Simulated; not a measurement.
# A AgCl/BaO heterostructure: alignment and tunnelling, part 2 of 5

Wanted: offsets, T(E) and decay with thickness for AgCl/BaO. The lead is AgCl rock salt(001) and the layer set into it BaO rock salt(001), on a common net of side 3.967 Å (+0.0 % and +0.2 % against typed lattice constants near PBE's). Layer spacings come from each crystal relaxed along the normal on that net, and the joins take the mean spacing. The first steps treat the bulk crystals alone. LDA has lattice constants of its own, so the true strain differs.

LDA DFT, plane waves, PAW files (the session's first sound run).

So far. Step 3 (Band edges, strain 0, crystal AgCl rock salt(001)): The searched edges give 0.422 eV, as on the mesh.

## Step 4: Relaxing along the normal, strain 0.0018, crystal BaO rock salt(001)

System of this step: BaO. The structure is tetragonal, space group I4/mmm (No. 139). The conventional cell has a = 3.967 Å, b = 3.967 Å, c = 5.593 Å, α = 90.00°, β = 90.00°, γ = 90.00°. Nearest to O lie 6 Ba at 2.80 to 2.81 Å. Nearest to Ba lie 6 O at 2.80 to 2.81 Å. Farther neighbours and most contacts between anions are not listed.

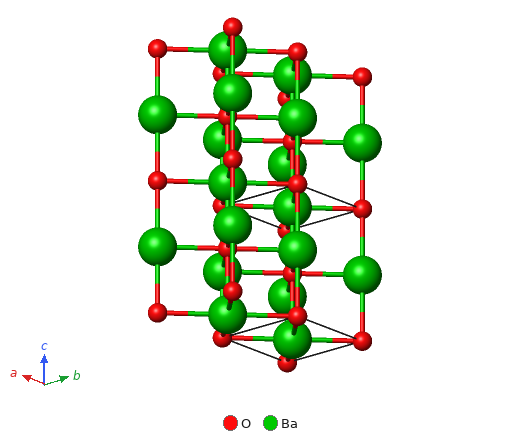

The cell of this step (oxygen red, barium green). 2×1×2 cells are drawn. Some periodic images of atoms are drawn too.

The crystal is held to the common net and relaxed along the normal.

Input file input.yaml:

```yaml
crystal:
  lattice:
    - [3.967, 0.0, 0.0]
    - [0.0, 3.967, 0.0]
    - [0.0, 0.0, 5.5928703586]
  atoms:
    - { symbol: O, position: [0.0, 0.0, 0.0] }
    - { symbol: Ba, position: [0.5, 0.5, 0.0] }
    - { symbol: O, position: [0.5, 0.5, 0.5] }
    - { symbol: Ba, position: [0.0, 0.0, 0.5] }
kpoints:
  mp_grid: { grid: [6, 6, 4] }
scf:
  occupations: { method: fixed }
  max_iter: 120
hamiltonian:
  xc: lda
output: {}
relax:
  f_tol: 0.01
  max_steps: 40
  cell: { fix: [a, b, angles] }
```

On the command line:

```console
dft run input.yaml --threads 8 --pin off --max-ram 20480MiB --backend cpu --events-out ev --progress --plain --runs-dir out
```

Numbers of over 12 decimals in the logs are rounded to 6 here.

What it wrote:

```text
[...]
Crystal: 4 atoms, lattice volume = 88.015 Å³
Basis set: ecut = 420 eV, 1715 PW (Γ)
Bands: 20, of which v1, the nominal top of the filled ones, is band 16 counted from 1 (15 counted from 0)
Symmetry: 32 space group operations
[...]
k-points: 30 of 144
[...]
SCF iter   1: F=—  HF=-12675.077693 eV  |F-HF|=—  |Δ(HF+E_count)|=         —  Δρ=1.51e-2  dr2=2.23e-1  ethr=1.77e-3  ⟨swp⟩=4.8  Hψ=2753  notcnv=0  defer=54
[...]
SCF iter   6: F=-12675.031944 eV  HF=-12675.031944 eV  |F-HF|=1.73e-8  |Δ(HF+E_count)|=   3.89e-7  Δρ=4.90e-6  dr2=1.55e-8  ethr=3.13e-10  ⟨swp⟩=3.9  Hψ=2530  notcnv=0
SCF 1 converged in 6 iterations: F = -12675.031944 eV  dr2 = 1.55e-8
[...]
relax step   1: F+E_penalty+E_count = -12675.03194449 eV  Δ(F+E_penalty+E_count) = +0.000e0 eV  max|allowed force component| = 7.470e-30 eV/Å  Δτ_max = 0.0000 Å  P = -6.430 GPa  Ω = 88.015 Å³  fix = [a, b, alpha, beta, gamma]  reactions: a -6.486, b -6.486 GPa  (6 SCF iters, dr2 threshold 1.00e-7 eV, accepted)
Crystal: 4 atoms, lattice volume = 83.725 Å³
Basis set: ecut = 420 eV, 1625 PW (Γ)
[...]
SCF iter   6: F=-12675.131532 eV  HF=-12675.131532 eV  |F-HF|=1.88e-8  |Δ(HF+E_count)|=   3.30e-8  Δρ=7.26e-6  dr2=3.38e-8  ethr=1.25e-9  ⟨swp⟩=5.4  Hψ=2601  notcnv=0
SCF 2 converged in 6 iterations: F = -12675.131532 eV  dr2 = 3.38e-8
relax step   2: F+E_penalty+E_count = -12675.13153176 eV  Δ(F+E_penalty+E_count) = -9.959e-2 eV  max|allowed force component| = 1.664e-30 eV/Å  Δτ_max = 0.0000 Å  P = -2.736 GPa  Ω = 83.725 Å³  energy of the carried Pulay correction = +1.034e-2 eV  fix = [a, b, alpha, beta, gamma]  reactions: a -4.276, b -4.276 GPa  (6 SCF iters, dr2 threshold 4.00e-7 eV, accepted)
Crystal: 4 atoms, lattice volume = 83.947 Å³
[...]
SCF iter   4: F=-12675.131144 eV  HF=-12675.131144 eV  |F-HF|=1.43e-9  |Δ(HF+E_count)|=   1.25e-6  Δρ=1.43e-5  dr2=1.08e-7  ethr=9.33e-10  ⟨swp⟩=4.1  Hψ=2854  notcnv=0
SCF 3 converged in 4 iterations: F = -12675.131144 eV  dr2 = 1.08e-7
relax step   3: F+E_penalty+E_count = -12675.13114372 eV  Δ(F+E_penalty+E_count) = +3.880e-4 eV  max|allowed force component| = 4.610e-30 eV/Å  Δτ_max = 0.0000 Å  P = -2.974 GPa  Ω = 83.947 Å³  energy of the carried Pulay correction = +9.788e-3 eV  fix = [a, b, alpha, beta, gamma]  reactions: a -4.405, b -4.405 GPa  (4 SCF iters, dr2 threshold 2.98e-7 eV, accepted)
[...]
relax step   4: F+E_penalty+E_count = -12675.13129644 eV  Δ(F+E_penalty+E_count) = -1.527e-4 eV  max|allowed force component| = 1.627e-30 eV/Å  Δτ_max = 0.0000 Å  P = -2.916 GPa  Ω = 83.893 Å³  energy of the carried Pulay correction = +9.922e-3 eV  fix = [a, b, alpha, beta, gamma]  reactions: a -4.373, b -4.373 GPa  (4 SCF iters, dr2 threshold 3.10e-8 eV, accepted)
[...]
relax step   5: F+E_penalty+E_count = -12675.12455231 eV  Δ(F+E_penalty+E_count) = +6.744e-3 eV  max|allowed force component| = 2.736e-30 eV/Å  Δτ_max = 0.0000 Å  P = -3.057 GPa  Ω = 83.893 Å³  fix = [a, b, alpha, beta, gamma]  reactions: a -4.468, b -4.468 GPa  stress off target by 2.35e-1 GPa on what of the cell is left free  SCF on the basis re-selected at this cell (its energy is not comparable with the rows above)  (6 SCF iters)
[...]
relax step   6: F+E_penalty+E_count = -12675.12492163 eV  Δ(F+E_penalty+E_count) = -3.693e-4 eV  max|allowed force component| = 3.895e-30 eV/Å  Δτ_max = 0.0000 Å  P = -2.933 GPa  Ω = 83.777 Å³  energy of the carried Pulay correction = +2.862e-4 eV  fix = [a, b, alpha, beta, gamma]  reactions: a -4.402, b -4.402 GPa  (4 SCF iters, dr2 threshold 1.38e-7 eV, accepted)
[...]
SCF iter   1: F=—  HF=-12675.124657 eV  |F-HF|=—  |Δ(HF+E_count)|=         —  Δρ=1.18e-5  dr2=4.04e-8  ethr=8.73e-7  ⟨swp⟩=2.0  Hψ=4156  notcnv=0  defer=57
eigensolver tolerance schedule: the retry pair's looser diagonalisation over-reported the residual by 6908.38 of it (diagonalisation noise at an unbounded share of the residual, at the tolerance the schedule requests for it); recorded, not acted on — ethr = c·dr2/N_el stays at c = 1.0e-1
[...]
SCF iter   2: F=—  HF=-12675.124658 eV  |F-HF|=—  |Δ(HF+E_count)|=   1.56e-6  Δρ=6.23e-6  dr2=1.57e-8  ethr=1.26e-10  ⟨swp⟩=3.0  Hψ=1298  notcnv=0  defer=39
[...]
SCF iter   6: F=-12675.124658 eV  HF=-12675.124658 eV  |F-HF|=1.09e-11  |Δ(HF+E_count)|=  3.64e-12  Δρ=1.77e-7  dr2=2.00e-11  ethr=1.00e-12  ⟨swp⟩=3.9  Hψ=1747  notcnv=0
SCF 7 converged in 6 iterations: F = -12675.124658 eV  dr2 = 2.00e-11
relax step   7: F+E_penalty+E_count = -12675.12465843 eV  Δ(F+E_penalty+E_count) = +2.632e-4 eV  max|allowed force component| = 3.593e-30 eV/Å  Δτ_max = 0.0000 Å  P = -2.936 GPa  Ω = 83.777 Å³  fix = [a, b, alpha, beta, gamma]  reactions: a -4.404, b -4.404 GPa  stress off target by 1.76e-3 GPa on what of the cell is left free  SCF on the basis re-selected at this cell (its energy is not comparable with the rows above)  (6 SCF iters)
[...]
SCF converged after 6 iterations
Free energy (F): -12675.124658 eV
[...]
Internal energy: -12675.124658 eV  (E = F + TS)
E sigma→0 (E₀):  -12675.124658 eV
Fermi energy:    8.626523 eV
[...]
--- Stress (GPa, compression-positive) ---
       -4.403566       0.000000       0.000000
        0.000000      -4.403566       0.000000
        0.000000       0.000000      -0.001762
  P = ⅓ Tr σ = -2.9363 GPa (-29.363 kbar)
--- Relaxed structure (5 steps of the walk, 5 accepted, 2 SCFs on fresh bases) ---
[...]
cell:  # Å, volume = 83.7770 Å³
    - [3.967, 0, 0.0]
    - [0, 3.967, 0.0]
    - [0.0, 0.0, 5.323538]
  atoms:
    - { symbol: O, position: [0, 0, 0] }
    - { symbol: Ba, position: [0.5, 0.5, 0] }
    - { symbol: O, position: [0.5, 0.5, 0.5] }
    - { symbol: Ba, position: [0, 0, 0.5] }
```

The job ended after 2.4 s (8 threads of Arm Neoverse V2, shared host; peak memory 0.44 GiB; 15 s of CPU time).

Step by step:

```tsv
step	energy less that of the first step (eV)	largest force component (eV/Å)	pressure (GPa)	volume (Å³)
1	0.0000	0.0000	-6.43	88.02
2	-0.0996	0.0000	-2.74	83.72
3	-0.0992	0.0000	-2.97	83.95
4	-0.0994	0.0000	-2.92	83.89
5*	-0.0926	0.0000	-3.06	83.89
6	-0.0930	0.0000	-2.93	83.78
7*	-0.0927	0.0000	-2.94	83.78
```

Relaxation steps marked * repeat the geometry before them on a plane-wave basis chosen anew for their cell, so energy and pressure can jump there.

Forces are held to the 32 operations that the run works with; a distortion that breaks them can't arise in this run.

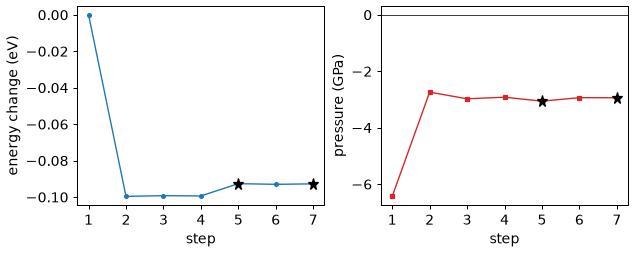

Energy and pressure along the relaxation. Stars mark steps on a basis chosen anew.

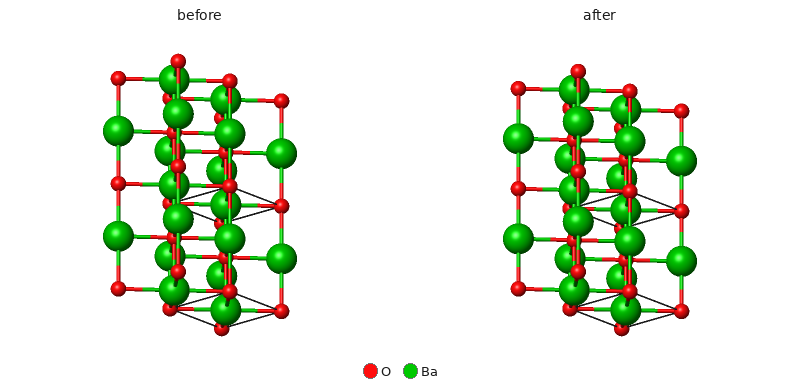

Before and after, at one scale.

```tsv
conventional cell, symmetrised	before	after	change
a (Å)	3.967	3.967	+0.0 %
b (Å)	3.967	3.967	+0.0 %
c (Å)	5.593	5.324	-4.8 %
volume (Å³/atom)	22.00	20.94	-4.8 %
```

The relaxed structure:

```cif
data_structure
_symmetry_space_group_name_H-M 'P 1'
_symmetry_Int_Tables_number 1
_cell_length_a 3.9670
_cell_length_b 3.9670
_cell_length_c 5.3235
_cell_angle_alpha 90.000
_cell_angle_beta 90.000
_cell_angle_gamma 90.000
_cell_volume 83.78
loop_
_atom_site_label
_atom_site_type_symbol
_atom_site_fract_x
_atom_site_fract_y
_atom_site_fract_z
_atom_site_occupancy
O1 O 0.00000 0.00000 0.00000 1
Ba2 Ba 0.50000 0.50000 0.00000 1
O3 O 0.50000 0.50000 0.50000 1
Ba4 Ba 0.00000 0.00000 0.50000 1
```

This step gave:

```
free energy  : -12675.1247 eV
Fermi energy : 8.627 eV
pressure     : -2.936 GPa
```

## Step 5: Band edges, strain 0.0018, crystal BaO rock salt(001)

The band edges of the next crystal.

Input file input.yaml:

```yaml
crystal:
  lattice:
    - [3.967, 0.0, 0.0]
    - [0.0, 3.967, 0.0]
    - [0.0, 0.0, 5.3235381057]
  atoms:
    - { symbol: O, position: [0.0, 0.0, 0.0] }
    - { symbol: Ba, position: [0.5, 0.5, 0.0] }
    - { symbol: O, position: [0.5, 0.5, 0.5] }
    - { symbol: Ba, position: [0.0, 0.0, 0.5] }
kpoints:
  mp_grid: { grid: [6, 6, 6] }
  band_path: { path: [VBM, CBM], npoints: 24 }
scf:
  occupations: { method: fixed }
  max_iter: 120
hamiltonian:
  xc: lda
output:
  eigenvalues: true
checkpoint:
  write: BaO.run
  compress: false
  write_wavefunctions: false
```

What it wrote:

```text
[...]
Crystal: 4 atoms, lattice volume = 83.777 Å³
Basis set: ecut = 420 eV, 1625 PW (Γ)
Bands: 20, of which v1, the nominal top of the filled ones, is band 16 counted from 1 (15 counted from 0)
Symmetry: 32 space group operations
[...]
k-points: 40 of 216
[...]
SCF iter   1: F=—  HF=-12675.169735 eV  |F-HF|=—  |Δ(HF+E_count)|=         —  Δρ=1.51e-2  dr2=2.10e-1  ethr=1.77e-3  ⟨swp⟩=4.8  Hψ=3754  notcnv=0  defer=71
[...]
SCF iter   6: F=-12675.125732 eV  HF=-12675.125732 eV  |F-HF|=1.59e-8  |Δ(HF+E_count)|=   2.84e-7  Δρ=4.62e-6  dr2=1.38e-8  ethr=3.13e-10  ⟨swp⟩=5.5  Hψ=3553  notcnv=0
SCF 1 converged in 6 iterations: F = -12675.125732 eV  dr2 = 1.38e-8
[...]
SCF converged after 6 iterations
Free energy (F): -12675.125732 eV
[...]
Internal energy: -12675.125732 eV  (E = F + TS)
E sigma→0 (E₀):  -12675.125732 eV
Fermi energy:    8.625814 eV
[...]
--- Band table (eV; the first three rows and the last of 40) ---
  k-point 0: bands = [... 12 lower, 8.0763, 8.0871, 8.0871, 8.6258, 10.1296, 11.7326, 12.9535, 12.9535]
  k-point 1: bands = [... 12 lower, 7.7742, 8.0403, 8.0403, 8.2406, 10.2522, 12.0308, 12.8429, 13.2659]
  k-point 2: bands = [... 12 lower, 7.7655, 7.7655, 7.9296, 7.9296, 10.6160, 11.9860, 12.6066, 13.9628]
  k-point 39: bands = [... 12 lower, 7.9770, 7.9770, 7.9770, 7.9770, 13.0990, 13.0990, 13.0990, 13.0990]
```

Run time: 1.4 s. Hardware: 8 threads; peak memory 0.42 GiB.

Numbers from this step:

| Property | Result |
| --- | --- |
| free energy | -12675.1257 eV |
| Fermi energy | 8.626 eV |
| gap on the k-mesh | 1.504 eV |
| gap on path | 1.504 eV, by band count; negative where bands overlap |
| edge places on path | 0, 0 1/A along the path |

Levels at VBM (eV): -0.83, -0.83, -0.55, -0.54, -0.54, 0.00, 1.50, 3.11, 4.33, 4.33.

The searched edges give 1.50 eV, as on the mesh.

## Step 6: Transmission through the layer, stack AgCl 7 / BaO 1, barrier thickness 2.61 Å

This step: LDA DFT, plane waves, PAW files; ballistic transmission by layer matching, the first crystal as both leads.

System of this step: AgCl (7) / BaO (1). The cell holds 16 atoms: 7 Cl, 7 Ag, 1 O and 1 Ba. Cell: a = 3.967 Å, b = 3.967 Å, c = 20.539 Å, α = 90.0°, β = 90.0°, γ = 90.0°. Regions: 0: AgCl, 14 atoms (7 Cl and 7 Ag); 1: BaO, 2 atoms (1 O and 1 Ba). The structure's axis is c.

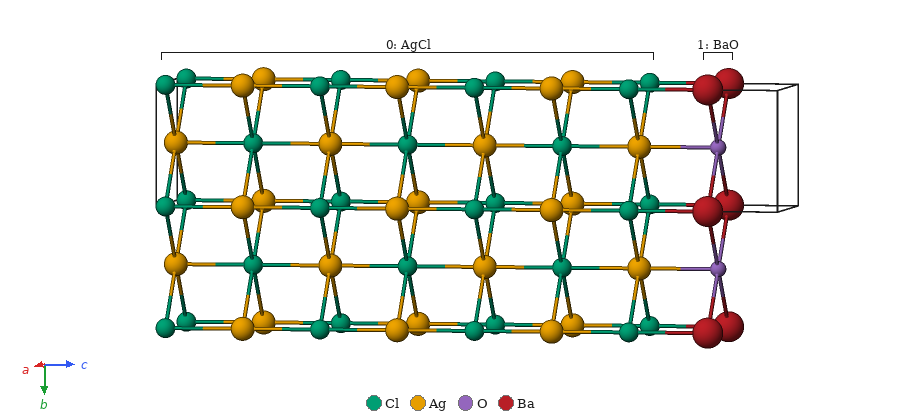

The cell of this step (chlorine teal, silver orange, oxygen purple, barium red). 1×2×1 cells are drawn. Some periodic images of atoms are drawn too.

The layer is set into the first crystal, whose middle serves as both leads. T(E) is solved over a window about the lead's gap, at the wavevectors (0, 0) and (0, 0.5).

Input file input.yaml:

```yaml
crystal:
  lattice:
    - [3.967, 0.0, 0.0]
    - [0.0, 3.967, 0.0]
    - [0.0, 0.0, 20.5391795034]
  atoms:
    - { symbol: Cl, position: [0.0, 0.0, 0.0] }
    - { symbol: Ag, position: [0.5, 0.5, 0.0] }
    - { symbol: Cl, position: [0.5, 0.5, 0.1243436126] }
    - { symbol: Ag, position: [0.0, 0.0, 0.1243436126] }
    - { symbol: Cl, position: [0.0, 0.0, 0.2486872251] }
    - { symbol: Ag, position: [0.5, 0.5, 0.2486872251] }
    - { symbol: Cl, position: [0.5, 0.5, 0.3730308377] }
    - { symbol: Ag, position: [0.0, 0.0, 0.3730308377] }
    - { symbol: Cl, position: [0.0, 0.0, 0.4973744503] }
    - { symbol: Ag, position: [0.5, 0.5, 0.4973744503] }
    - { symbol: Cl, position: [0.5, 0.5, 0.6217180628] }
    - { symbol: Ag, position: [0.0, 0.0, 0.6217180628] }
    - { symbol: Cl, position: [0.0, 0.0, 0.7460616754] }
    - { symbol: Ag, position: [0.5, 0.5, 0.7460616754] }
    - { symbol: O, position: [0.5, 0.5, 0.8730308377] }
    - { symbol: Ba, position: [0.0, 0.0, 0.8730308377] }
kpoints:
  mp_grid: { grid: [6, 6, 1] }
scf:
  occupations: { method: fermi_dirac, width: 0.02585 }
  max_iter: 120
hamiltonian:
  xc: lda
output:
  eigenvalues: true
  transmission:
    leads: [[6, 8]]
    kpoints: [[0.0, 0.0], [0.0, 0.5]]
    e_range: [-1.71, 2.19]
    de: 0.05
  write_potential: true
  write_density: true
  volumetric_format: npy
```

What it wrote:

```text
[...]
Crystal: 16 atoms, lattice volume = 323.227 Å³
Basis set: ecut = 420 eV, 6341 PW (Γ)
Bands: 119, of which v1, the nominal top of the filled ones, is band 99 counted from 1 (98 counted from 0)
Symmetry: 16 space group operations
[...]
k-points: 10 of 36
[...]
SCF iter   1: F=—  HF=-65856.856398 eV  |F-HF|=—  |Δ(HF+E_count)|=         —  Δρ=1.25e-2  dr2=5.15e-1  ethr=1.77e-3  ⟨swp⟩=6.4  Hψ=4643  notcnv=0  defer=14
[...]
SCF iter   9: F=-65856.711874 eV  HF=-65856.711874 eV  |F-HF|=1.14e-8  |Δ(HF+E_count)|=   2.63e-8  Δρ=2.30e-6  dr2=2.48e-8  ethr=5.05e-11  ⟨swp⟩=10.9  Hψ=5029  notcnv=0
SCF 1 converged in 9 iterations: F = -65856.711874 eV  dr2 = 2.48e-8
[...]
transmission: 15 of 54 steps passed
transmission: 26 of 54 steps passed
[...]
transmission: 54 of 54 steps passed
SCF converged after 9 iterations
Free energy (F): -65856.711874 eV
[...]
Internal energy: -65856.711841 eV  (E = F + TS)
E sigma→0 (E₀):  -65856.711857 eV
Entropy (-TS):   -0.000032 eV (-0.002 meV/atom)
Fermi energy:    9.324186 eV
[...]
--- Band table (eV; the first three rows and the last of 10) ---
  k-point 0: bands = [... 95 lower, 7.2252, 7.6712, 8.9121, 8.9121, 9.4943, 10.4532, 10.8505, 11.0611, ... 16 higher]
  k-point 1: bands = [... 95 lower, 7.8434, 8.1667, 8.5217, 8.6733, 10.2685, 10.9831, 11.1868, 11.5359, ... 16 higher]
  k-point 2: bands = [... 95 lower, 8.2656, 8.3162, 8.5009, 8.8546, 11.7880, 12.0417, 12.0548, 12.5679, ... 16 higher]
  k-point 9: bands = [... 95 lower, 7.3860, 7.9266, 9.0868, 9.0868, 10.6874, 11.0543, 11.6992, 11.7406, ... 16 higher]
--- Transmission ---
  basis      : 137 plane waves across, 27 finite elements along
  points     : 2, as listed
  energies   : 79 from -1.710000 to 2.190000 eV about the Fermi level, 0.050000 eV apart; the leads are filled to 0.000000 eV, and channels, transmission and decay are at -0.010000 eV
  crystal 0  : Cl1Ag1, at the sites [6, 8], period 2.5539 Å, over 17.88 Å; its Hamiltonian steps by up to 3.2 meV
    offset         : up to 0.0000 Å between an atom of the period and one for which it stands
    channels       : 0.000000e0 a spin
    conductance    : none, the energies end too early or step too widely for 300 K: set another output.transmission.e_range or a lower de, or, where they end at an eighth of basis.ecutwfc, a higher one
    slowest decay  : 0.0750 /Å at (0.0000, 0.0000)
  junction   : crystal 0 to crystal 0, 8.24 to 26.23 Å
    transmission   : 0.000000e0 a spin
[...]
```

Wall time 8.3 s (8 threads); peak memory 1.7 GiB; 59 s of CPU time.

This step gave:

```yaml
free_energy: -65856.7119 eV
fermi_energy: 9.324 eV
potential_step_in_the_lower_lead: 3.2 meV
slowest_decay_in_the_lead_at_its_filling_level: 0.075 Å⁻¹
```

One spin. The transmission, mean over the listed wavevectors by energy, zero at the Fermi level:

```tsv
energy (eV)	transmission, mean over the listed wavevectors
-1.5600	0.736
-1.5100	0.490
-1.2600	0.590
-1.0100	0.617
-0.9100	0.710
-0.7600	0.537
-0.5100	0.413
-0.2600	0
-0.0100	0
0.2400	0.424
0.4900	0.500
0.7400	0.478
0.9900	0.415
1.2400	0.301
1.4900	0.433
1.7400	0.536
1.9900	0.575
```

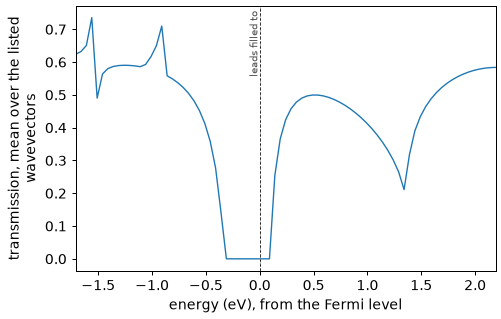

Transmission, mean over the listed wavevectors against energy.

Lower lead, k parallel (0, 0); values up to 1.5 1/Å, a degenerate pair printed once or twice; energies at which all values exceed this have no row. Im kz of the slowest decaying states against energy, zero at the Fermi level:

```tsv
energy (eV)	decay 1 (Å⁻¹)	decay 2 (Å⁻¹)	decay 3 (Å⁻¹)	decay 4 (Å⁻¹)
-1.510	0.288	0.353	0.441	1.11
-1.010	0.236	0.434	0.521	1.23
-0.510	0.177	0.473	0.575	1.33
-0.010	0.0750	0.490	0.611	1.40
0.490	0.371	0.606	0.637	1.46
0.990	0.215	0.653	0.714	1.48
1.490	0.663	0.776	1.47	-
1.990	0.666	0.818	1.45	-
```

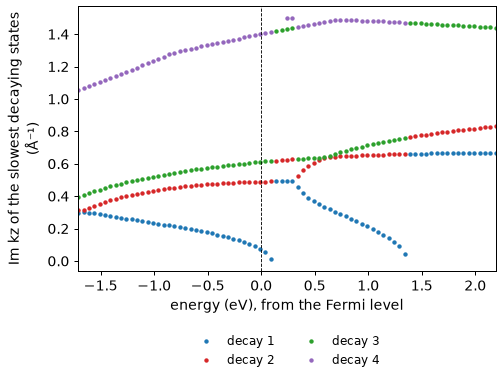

Im kz of the slowest decaying states, plotted against energy.

Lower lead, k parallel (0, 0). Re kz of states that move upwards against energy, zero at the Fermi level:

```tsv
energy (eV)	channel 1 (Å⁻¹)	channel 2 (Å⁻¹)
-0.010	-	-
0.190	0.0742	-
0.390	0.131	-
0.590	0.172	-
0.790	0.206	-
0.990	0.237	-
1.190	0.265	-
1.390	-1.17	0.293
1.590	-1.07	0.319
1.790	-1.01	0.345
1.990	-0.962	0.370
```

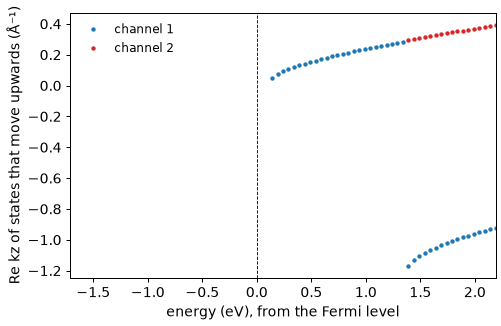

Re kz of states that move upwards against energy.

Lower lead, k parallel (0, 0.5); values up to 1.5 1/Å, a degenerate pair printed once or twice; energies at which all values exceed this have no row. The Im kz of the slowest decaying states by energy, zero at the Fermi level:

```tsv
energy (eV)	decay 1 (Å⁻¹)	decay 2 (Å⁻¹)	decay 3 (Å⁻¹)	decay 4 (Å⁻¹)
-1.510	0.491	0.573	1.32	1.39
-1.010	0.540	1.43	1.44	1.50
-0.510	0.398	0.570	1.43	1.46
-0.010	0.165	0.501	0.590	1.37
0.490	0.251	0.547	0.606	1.29
0.990	0.298	0.571	0.627	1.20
1.490	0.317	0.580	0.667	1.09
1.990	0.306	0.580	0.746	0.946
```

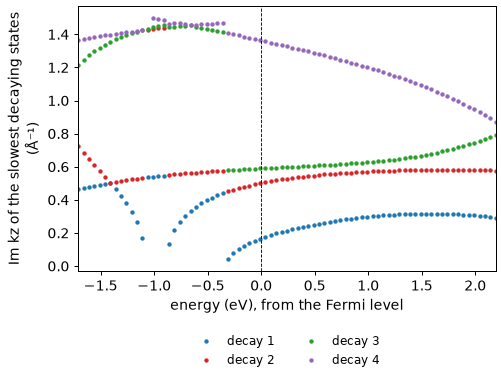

Im kz of the slowest decaying states, plotted against energy.

At the listed wavevectors the lead's channels close after -0.36 eV and open again at +0.14 eV (grid energies). At +0.34 eV, 0.2 eV over the upper of these grid energies, the mean transmission is 0.48, and at -0.56 eV it is 0.45. In the worse lead the potential repeats within 3.2 meV, which the program lets pass.

[end of part 2 of 5]

[Logs are printed without paths, hosts, clocks, repeated set-up lines and the standing remarks that a program may print on its own settings, such as how far it seeks lower states.]

[Hosts, paths, dates, database ids (printed as entryN), source tags and the programs' standing remarks are cut or masked in the printed files.]
